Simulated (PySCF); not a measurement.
## Electronic structure of C₅H₁₀AlFO (SMILES [F][AlH2-][O+]1CC=CCC1) in real space

```yaml
atoms:
  - { symbol: F, position_ang: [2.4926, -1.9916, -0.0137] }
  - { symbol: Al, position_ang: [2.2257, -0.5631, 0.7920] }
  - { symbol: O, position_ang: [0.8002, 0.0763, -0.2472] }
  - { symbol: C, position_ang: [0.2808, 1.3195, 0.1834] }
  - { symbol: C, position_ang: [-1.1681, 1.2337, 0.5468] }
  - { symbol: C, position_ang: [-1.9089, 0.1817, 0.2395] }
  - { symbol: C, position_ang: [-1.3455, -0.9868, -0.5099] }
  - { symbol: C, position_ang: [-0.0373, -0.5819, -1.1811] }
  - { symbol: H, position_ang: [3.2170, 0.6081, 0.5484] }
  - { symbol: H, position_ang: [1.5472, -0.6614, 2.1877] }
  - { symbol: H, position_ang: [0.4353, 2.0769, -0.6004] }
  - { symbol: H, position_ang: [0.8849, 1.5976, 1.0528] }
  - { symbol: H, position_ang: [-1.5683, 2.0824, 1.0787] }
  - { symbol: H, position_ang: [-2.9465, 0.1253, 0.5307] }
  - { symbol: H, position_ang: [-1.1541, -1.8047, 0.1911] }
  - { symbol: H, position_ang: [-2.0570, -1.3424, -1.2570] }
  - { symbol: H, position_ang: [0.5212, -1.4537, -1.5260] }
  - { symbol: H, position_ang: [-0.2279, 0.0903, -2.0274] }
```

Geometry: GFN2-xTB.

Theory: PBE0/def2-SVPD, SCF density, gas phase in PySCF 2.14.0.

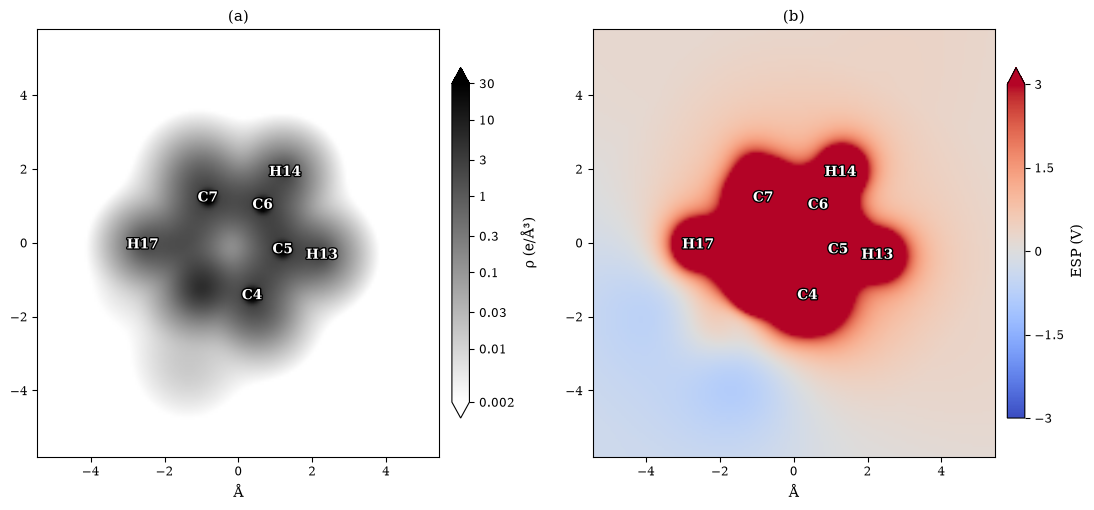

Figure 1. (a) electron density; (b) molecular electrostatic potential on the plane of atoms C5, C6 and H14.

Q: What does the map show?

A: The section cuts through C and H sites. C–C (1.32 Å): ρ is about 2.3 e/Å³ halfway. C–H (1.08 Å): the density is about 2 e/Å³ at the midpoint. C–C (1.50 Å): ρ is about 1.8 e/Å³ halfway. In this plane, outside the dense part of the molecule, the potential is most negative (−0.8 V) near H9, which lies off the plane.

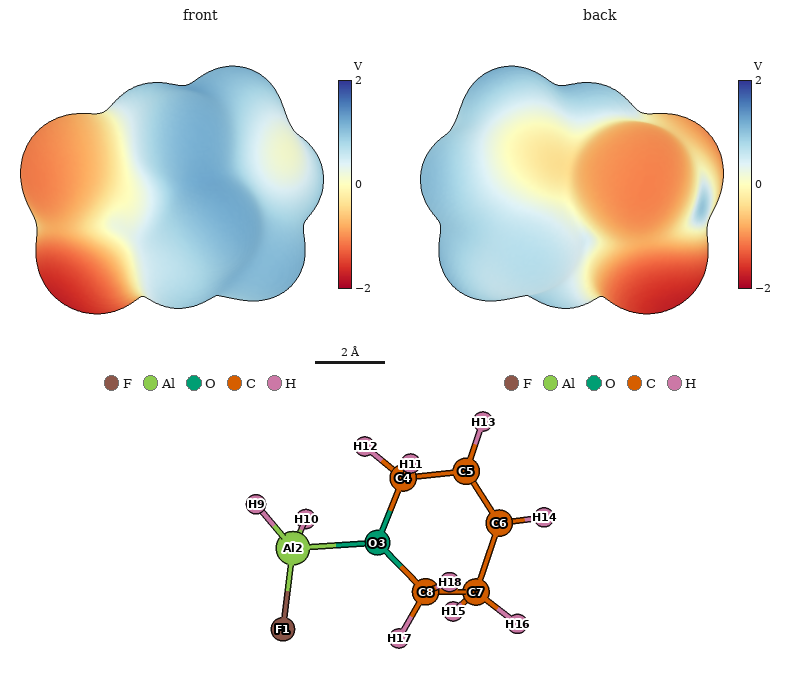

Figure 2. The electrostatic potential painted on the density surface at 0.001 e/bohr³, seen from the front and from behind; red is negative and blue positive. The bare structure is drawn below in the same view.

Q: Which sites attract a positive test charge, and which a negative one?

A: A positive charge is drawn to the negative regions and a negative charge to the positive ones. The most negative region (about −1.7 V) lies over F1, the most positive (about +1.2 V) over C4, H11 and H18.

Time and hardware: the TDDFT PBE0/def2-SVPD run behind this (18 atoms in its input) took 73 s (wall time) on one thread of Arm Neoverse V2, with a peak memory of 1 GiB. The host was shared with other jobs, which can slow a run.
